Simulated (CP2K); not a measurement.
**GeH3O (SMILES [O][GeH3]) at UPBE/TZV2P-MOLOPT-PBE-GTH (core potential)**

Aim: the vertical doublet–quartet gap of GeH3O at UPBE/TZV2P-MOLOPT-PBE-GTH (core potential), from 2 runs. 

The calculation is run with CP2K 2026.2.

2 further runs of the same task are left out: 1 that didn't finish, 1 set aside as unsound or not needed.

### 1 The system as given

GeH3O has 5 atoms, charge 0, and is taken as a doublet. As SMILES, `[O][GeH3]`. The shape is that of a PBE0-D4/def2-TZVP optimisation.

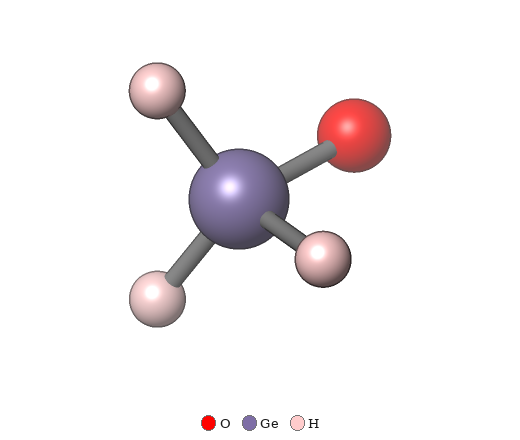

The structure, seen from a chosen angle (oxygen red, germanium purple, hydrogen pink).

### 2 A single-point energy at UPBE/TZV2P-MOLOPT-PBE-GTH (core potential)

File molecule.inp:

```
&FORCE_EVAL
  METHOD QS
  &DFT
    BASIS_SET_FILE_NAME BASIS_MOLOPT_UZH
    POTENTIAL_FILE_NAME POTENTIAL_UZH
    MULTIPLICITY 2
    SPIN_POLARIZED T
    &QS
      METHOD GPW
      EPS_DEFAULT 1.0E-10
    &END
    &MGRID
      CUTOFF 400
      REL_CUTOFF 50
      NGRIDS 4
    &END
    &POISSON
      PERIODIC NONE
      POISSON_SOLVER MULTIPOLE
    &END
    &SCF
      SCF_GUESS ATOMIC
      EPS_SCF 1.0E-05
      MAX_SCF 40
      &OT
        MINIMIZER DIIS
        PRECONDITIONER FULL_ALL
      &END
      &OUTER_SCF
        EPS_SCF 1.0E-05
        MAX_SCF 2
      &END
    &END
    &XC
      &XC_FUNCTIONAL PBE
      &END
    &END
    &PRINT
      &MOMENTS
        PERIODIC F
        REFERENCE COM
        MAX_MOMENT 1
      &END
      &MO_CUBES
        NLUMO 2
        NHOMO -1
        WRITE_CUBE F
      &END
      &HIRSHFELD OFF
      &END
    &END
  &END
  &SUBSYS
    &CELL
      ABC 9.5 9.5 9.4
      PERIODIC NONE
    &END
    &COORD
      SCALED T
      O    0.36949474   0.56220526   0.62510638
      Ge   0.52909474   0.51221579   0.53636170
      H    0.50441053   0.50854211   0.37489362
      H    0.57916842   0.36886842   0.59257447
      H    0.63050526   0.63113158   0.57873404
    &END
    &KIND O
      BASIS_SET TZV2P-MOLOPT-PBE-GTH-q6
      POTENTIAL GTH-PBE-q6
    &END
    &KIND Ge
      BASIS_SET TZV2P-MOLOPT-PBE-GTH-q4
      POTENTIAL GTH-PBE-q4
    &END
    &KIND H
      BASIS_SET TZV2P-MOLOPT-PBE-GTH-q1
      POTENTIAL GTH-PBE-q1
    &END
  &END
&END

&GLOBAL
  PROJECT molecule
  RUN_TYPE ENERGY
  PRINT_LEVEL MEDIUM
&END
```

Started as:

```bash
$ OMP_NUM_THREADS=1 cp2k.psmp -i molecule.inp -o molecule.out
```

The log of the run:

```text
CP2K| version string:                                       CP2K version 2026.2
[...]
 GLOBAL| Method name                                                        CP2K
[...]
 GLOBAL| Run type                                                         ENERGY
[...]
 DFT| Spin unrestricted (spin-polarized) Kohn-Sham calculation               UKS
 DFT| Multiplicity                                                             2
[...]
 DFT| Charge                                                                   0
[...]
 FUNCTIONAL| PBE:
 QS| Method:                                                                 GPW
[...]
 QS| Density cutoff [a.u.]:                                                200.0
[...]
 QS| Relative density cutoff [a.u.]:                                        25.0
[...]
                             - Atoms:                                          5
[...]
                             - Spherical basis functions:                    100
[...]
 Number of electrons:                                                          7
[...]
     1 OT DIIS     0.15E+00    3.2     0.05884351       -20.6388697446 -2.06E+01
[...]
    10 OT DIIS     0.15E+00    3.0     0.00000960       -21.6095242700 -1.02E-06
  *** SCF run converged in    10 steps ***
[...]
  Overlap energy of the core charge distribution:               0.00000203147073
  Self energy of the core charge distribution:                -54.11208610379977
  Core Hamiltonian energy:                                     15.05824253935272
  Hartree energy:                                              23.06580506751632
  Exchange-correlation energy:                                 -5.62148780455782
  Total energy:                                               -21.60952427001782
[...]
                     Mulliken Population Analysis
 #  Atom  Element  Kind  Atomic population (alpha,beta) Net charge  Spin moment
       1     O        1         3.726621     2.802907    -0.529528     0.923713
       2     Ge       2         1.549125     1.575876     0.874999    -0.026752
       3     H        3         0.564738     0.555234    -0.119972     0.009505
       4     H        3         0.567765     0.551801    -0.119566     0.015964
       5     H        3         0.591752     0.514182    -0.105934     0.077570
 # Total charge and spin        7.000000     6.000000    -0.000000     1.000000
[...]
  Dipole moment [Debye]
    X=  0.1876731E+01 Y= -0.5375164E+00 Z= -0.9833360E+00  Total=      2.1858616
[...]
 WARNING : did not converge in ot_eigensolver
 number of iterations          299  exceeded maximum
 current gradient / target gradient   2.8057522192757541E-004  /    1.0000000000000001E-005
[...]
 WARNING : did not converge in ot_eigensolver
 number of iterations          299  exceeded maximum
 current gradient / target gradient   1.0566296430810442E-004  /    1.0000000000000001E-005
[...]
 HOMO - LUMO gap [eV] :    1.026416
 ENERGY| Total FORCE_EVAL ( QS ) energy [hartree]            -21.609524270017822
[...]
```

Wall time 2.7 min (1 thread of Intel Xeon Platinum 8259CL at 2.50GHz (Skylake/Cascade Lake), shared host); peak memory 0.97 GiB.

### 3 The quartet, same level

File calc.inp:

```
&GLOBAL
  PROJECT_NAME calc
  RUN_TYPE ENERGY
  PRINT_LEVEL MEDIUM
&END

&FORCE_EVAL
  METHOD QUICKSTEP
  &DFT
    BASIS_SET_FILE_NAME BASIS_MOLOPT_UZH
    POTENTIAL_FILE_NAME POTENTIAL_UZH
    CHARGE 0
    MULTIPLICITY 4
    UKS T
    &QS
      METHOD GPW
      EPS_DEFAULT 1.0E-10
    &END
    &MGRID
      CUTOFF 400
      REL_CUTOFF 50
      NGRIDS 4
    &END
    &POISSON
      PERIODIC NONE
      POISSON_SOLVER MULTIPOLE
    &END
    # self-consistent field
    &SCF
      SCF_GUESS ATOMIC
      EPS_SCF 1.0E-05
      MAX_SCF 40
      &OT ON
        MINIMIZER DIIS
        PRECONDITIONER FULL_ALL
      &END
      &OUTER_SCF
        EPS_SCF 1.0E-05
        MAX_SCF 2
      &END
    &END
    # exchange and correlation
    &XC
      &XC_FUNCTIONAL PBE
      &END
    &END
    # extra output
    &PRINT
      &MOMENTS
        PERIODIC F
        REFERENCE COM
        MAX_MOMENT 1
      &END
      &MO_CUBES
        NLUMO 2
        NHOMO -1
        WRITE_CUBE F
      &END
      &HIRSHFELD OFF
      &END
    &END
  &END
  &SUBSYS
    &CELL
      ABC [angstrom] 9.5 9.5 9.4
      PERIODIC NONE
    &END
    &COORD
      O     -1.443900     0.418600     0.777300
      Ge     0.072300    -0.056300    -0.056900
      H     -0.162200    -0.091200    -1.574700
      H      0.548000    -1.418100     0.471500
      H      1.035700     1.073400     0.341400
    &END
    &TOPOLOGY
      &CENTER_COORDINATES
      &END
    &END
    &KIND O
      BASIS_SET TZV2P-MOLOPT-PBE-GTH-q6
      POTENTIAL GTH-PBE-q6
    &END
    &KIND Ge
      BASIS_SET TZV2P-MOLOPT-PBE-GTH-q4
      POTENTIAL GTH-PBE-q4
    &END
    &KIND H
      BASIS_SET TZV2P-MOLOPT-PBE-GTH-q1
      POTENTIAL GTH-PBE-q1
    &END
  &END
&END
```

Started as:

```bash
$ OMP_NUM_THREADS=1 cp2k.psmp -i calc.inp > calc.out 2>&1
```

The log of the run, shortened:

```text
CP2K| version string:                                       CP2K version 2026.2
[...]
 GLOBAL| Method name                                                        CP2K
[...]
 GLOBAL| Run type                                                         ENERGY
[...]
 DFT| Spin unrestricted (spin-polarized) Kohn-Sham calculation               UKS
 DFT| Multiplicity                                                             4
[...]
 DFT| Charge                                                                   0
[...]
 FUNCTIONAL| PBE:
 QS| Method:                                                                 GPW
[...]
 QS| Density cutoff [a.u.]:                                                200.0
[...]
 QS| Relative density cutoff [a.u.]:                                        25.0
[...]
                             - Atoms:                                          5
[...]
                             - Spherical basis functions:                    100
[...]
 Number of electrons:                                                          8
[...]
     1 OT DIIS     0.15E+00    3.7     0.05507250       -20.6651229334 -2.07E+01
[...]
    27 OT DIIS     0.15E+00    3.1     0.00000751       -21.3961393332 -6.50E-08
  *** SCF run converged in    27 steps ***
[...]
  Overlap energy of the core charge distribution:               0.00000203146990
  Self energy of the core charge distribution:                -54.11208610379977
  Core Hamiltonian energy:                                     15.04661865573457
  Hartree energy:                                              23.20064284949502
  Exchange-correlation energy:                                 -5.53131676610091
  Total energy:                                               -21.39613933320119
[...]
                     Mulliken Population Analysis
 #  Atom  Element  Kind  Atomic population (alpha,beta) Net charge  Spin moment
       1     O        1         3.727034     2.321916    -0.048951     1.405118
       2     Ge       2         2.491098     1.376922     0.131980     1.114175
       3     H        3         0.592127     0.433298    -0.025425     0.158828
       4     H        3         0.592346     0.433491    -0.025836     0.158855
[...]
  Dipole moment [Debye]
    X= -0.2635998E+00 Y=  0.2700360E+00 Z=  0.2551726E+00  Total=      0.4555407
[...]
 HOMO - LUMO gap [eV] :    1.996222
 ENERGY| Total FORCE_EVAL ( QS ) energy [hartree]            -21.396139333201191
[...]
```

Run time: 96 s. Hardware: 1 thread of Intel Xeon Platinum 8259CL at 2.50GHz (Skylake/Cascade Lake), shared host; peak memory 0.97 GiB.

### 4 What came out

At UPBE/TZV2P-MOLOPT-PBE-GTH (core potential):

| quantity | value |
| --- | --- |
| doublet: total energy | -21.60952 Eh |
| doublet: dipole moment | 2.19 D |
| doublet: HOMO energy (highest over α and β) | -6.63 eV |
| doublet: LUMO energy (lowest over α and β) | -5.61 eV |
| doublet: ⟨S²⟩ | 0.754 |
| quartet: total energy | -21.39614 Eh |
| quartet: dipole moment | 0.46 D |
| quartet: HOMO energy (highest over α and β) | -1.69 eV |
| quartet: ⟨S²⟩ | 3.757 |
| vertical energy of the quartet above the doublet | 5.806 eV |

What this shows: At this shape the quartet lies 5.81 eV (560 kJ/mol) above the doublet.
